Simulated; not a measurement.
Input file:

```
crystal:
  periodic: [false, false, false]
  atoms:
    - { symbol: "N", position_ang: [1.3948, -1.2211, 1.4515] }
    - { symbol: C, position_ang: [0.7434, -0.6139, 0.619] }
    - { symbol: Si, position_ang: [-0.2082, 0.3121, -0.7343] }
    - { symbol: F, position_ang: [-1.5635, -0.3058, -0.9373] }
    - { symbol: H, position_ang: [-0.3166, 1.7551, -0.4403] }
magnetization:
  spin_polarized: true
  initial_magnetization: 1
basis:
  gaussian: { orbitals: cc-pVDZ }
hamiltonian:
  xc: lda
relax:
  f_tol: 0.02
  max_steps: 40
output:
  orbitals: {}
```

Launched as:

```sh
dft run input.yaml --threads 1 --pin off --max-ram 2048MiB --backend cpu --events-out ev --progress --plain --runs-dir out
```

The fields are those of the relaxed geometry.

The calculation used UKS LDA/cc-pVDZ.

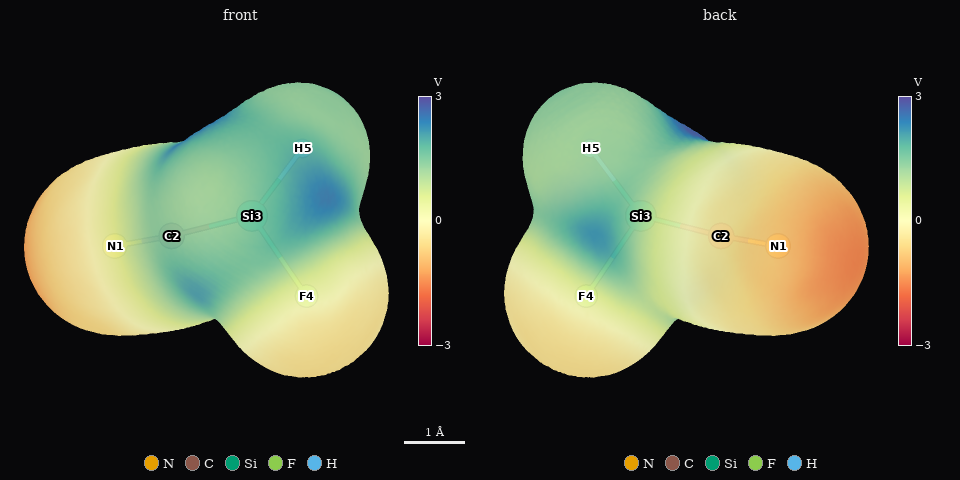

CHFNSi (doublet). The molecular electrostatic potential painted on the density surface at 0.004 e/bohr³, seen from the front and from behind; the colour scale runs from red (negative) to blue (positive).

Q: Where is the surface potential most negative and most positive?

A: The most negative region (about −1.6 V, or −37 kcal/mol for a unit charge) lies over N1, the most positive (about +2.7 V, or +62 kcal/mol for a unit charge) over Si3. N1 is a likely acceptor of a hydrogen bond.

The LDA/cc-pVDZ relaxation behind this (5 atoms in its input) needed 15 s of wall time on one thread of Arm Neoverse V1, with a peak memory of 0.15 GiB. The host was shared, and the program was a development build.
